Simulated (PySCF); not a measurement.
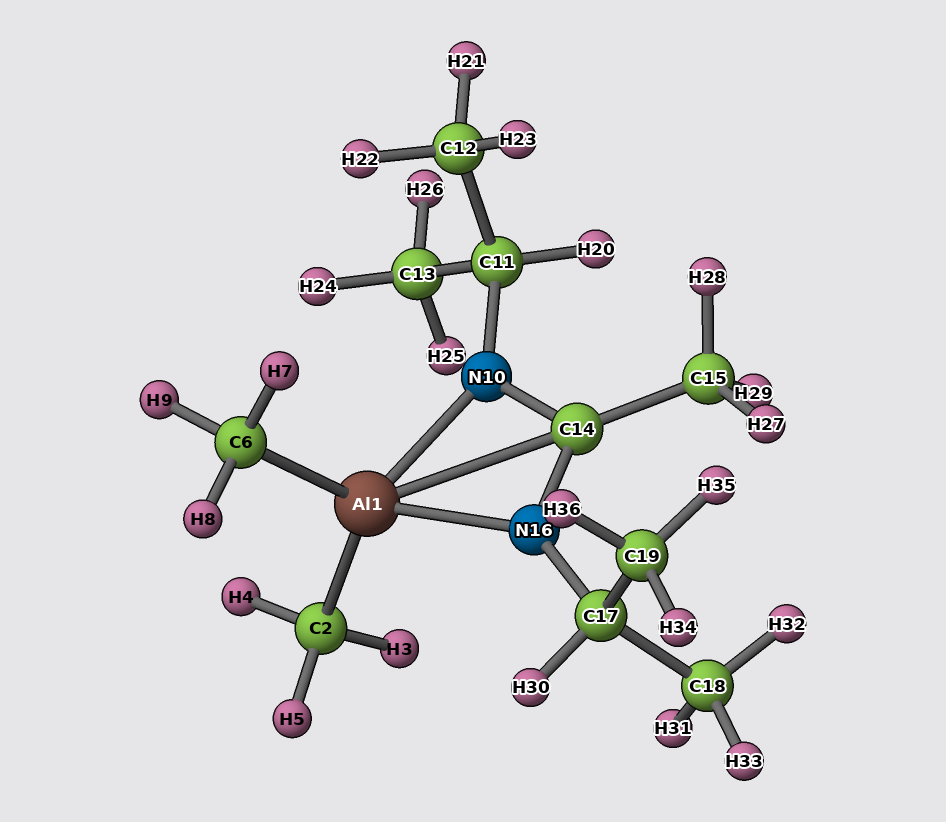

The questions are on Hirshfeld charges. The computed structure is the end point of a PBE0-D3(BJ)/def2-SVP optimisation. No frequency run is at hand to confirm it as a minimum. Properties computed with PBE0/pcSseg-1 (pcSseg-2 on Al), gas phase (PySCF 2.14.0).

List the Hirshfeld charges.

```csv
atom,value (e)
Al1,0.46
C2,−0.29
H3,0.02
H4,0.02
H5,0.02
C6,−0.29
H7,0.02
H8,0.02
H9,0.02
N10,−0.17
C11,0.03
C12,−0.12
C13,−0.12
C14,0.15
C15,−0.11
N16,−0.17
C17,0.03
C18,−0.12
C19,−0.12
H20,0.03
H21,0.04
H22,0.04
H23,0.04
H24,0.04
H25,0.04
H26,0.04
H27,0.05
H28,0.06
H29,0.06
H30,0.04
H31,0.04
H32,0.03
H33,0.04
H34,0.04
H35,0.03
H36,0.04
```

Cost: the PBE0/pcSseg-1 Al:pcSseg-2 NMR shielding run behind this (36 atoms in its input) needed 2.8 min (wall time) on 2 threads of Intel Xeon Platinum 8259CL, with a peak memory of 3.1 GiB. The host was shared, so the time is rough.
